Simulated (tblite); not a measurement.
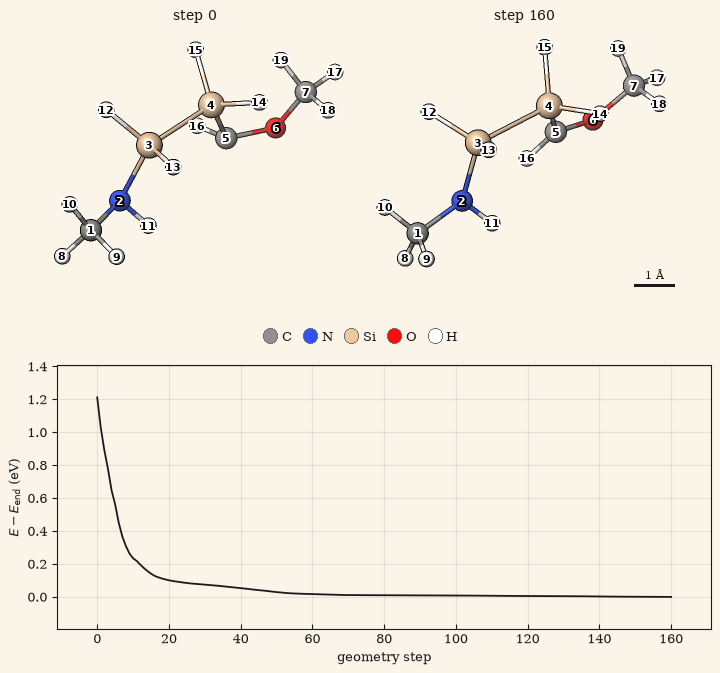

First and last geometry of a relaxation of C3H12NOSi2 (multiplicity 2), with the history of the run. A ball-and-stick model, seen from a free direction.

These are results of tblite, GFN2-xTB geometry optimisation, gas phase, not measurements. 

### Read the history and describe the run.

It converged. The largest move after the best rigid fit is that of H16, 1.06 Å. By element the largest moves are H 1.06 Å, Si 0.47 Å, C 0.47 Å, N 0.45 Å, O 0.38 Å. Near-neighbour distances that change, for instance: Si4–C7 2.786 → 3.160 Å, Si3–Si4 2.208 → 2.287 Å, N2–Si3 1.779 → 1.721 Å, N2–H11 1.057 → 1.009 Å. Among the angles between lasting bonds that change: C1–N2–Si3 107.6° → 122.7°, Si4–C5–O6 115.1° → 128.6°, Si4–C5–H16 110.2° → 122.1°. Among other motions, groups turn about Si3–Si4 by about 30°. The energy falls by 1.212 eV in 160 geometry steps. Cost: 1.1 s on 1 thread of Arm Neoverse V2, on a shared host.
